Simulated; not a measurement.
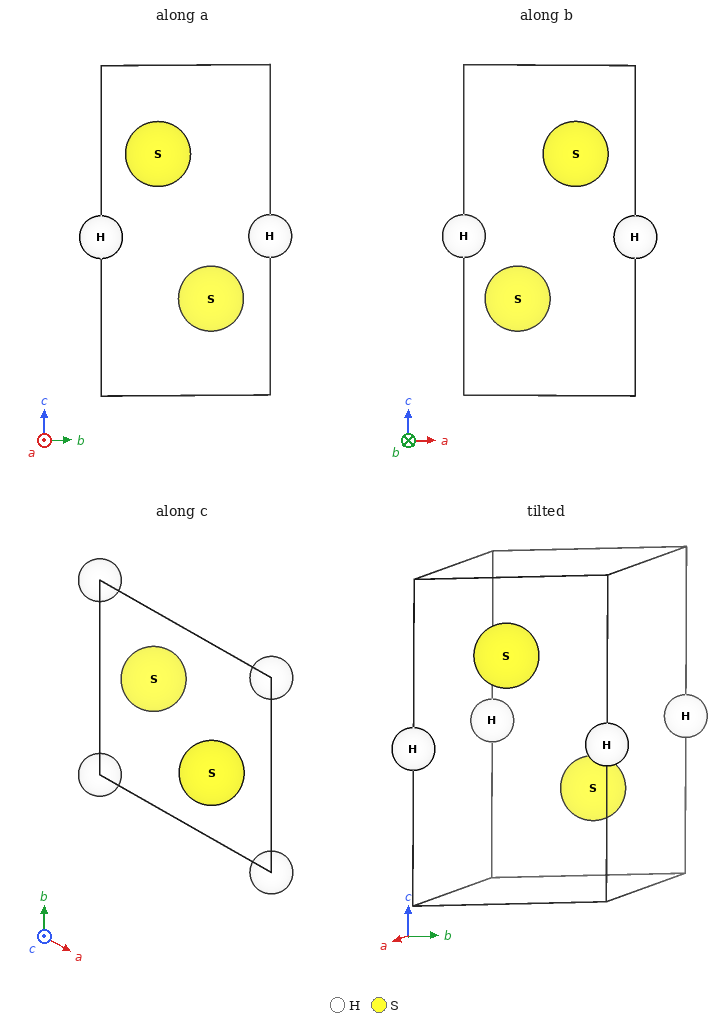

The figure gives a spheres-only picture of the atoms, viewed along the a axis, along the b axis, along the c axis and slightly off an axis. The wireframe shows the cell (the run's own, in a reduced setting).

Lattice parameters: a = 3.3557 Å, b = 3.3108 Å, c = 5.6188 Å, α = 89.371°, β = 90.581°, γ = 119.661°.

**Reconstruct the structure as a CIF in P1 with every atom of the cell, with free fractional coordinates to two decimals.**

```cif
data_structure
_symmetry_space_group_name_H-M 'P 1'
_symmetry_Int_Tables_number 1
_cell_length_a 3.3557
_cell_length_b 3.3108
_cell_length_c 5.6188
_cell_angle_alpha 89.371
_cell_angle_beta 90.581
_cell_angle_gamma 119.661
_cell_volume 54.24
loop_
_atom_site_label
_atom_site_type_symbol
_atom_site_fract_x
_atom_site_fract_y
_atom_site_fract_z
_atom_site_occupancy
H1 H 0.00 0.00 0.48 1
S1 S 0.31 0.65 0.29 1
S2 S 0.65 0.34 0.73 1
```

The structure is a known structure type with an atom taken out, added or moved, with the atoms shaken; no relaxation was done. It was run through an electronic-structure code as a DFT input.

At this level of theory the cell isn't at rest (stretched, at -12 GPa and force components up to 1.2 eV/Å), so its distances can differ from those at equilibrium, the more so the softer the solid.

Time and hardware: the run behind this (3 atoms in its input) took 23 s of wall time on 2 threads (processor not recorded). The program was a development build.
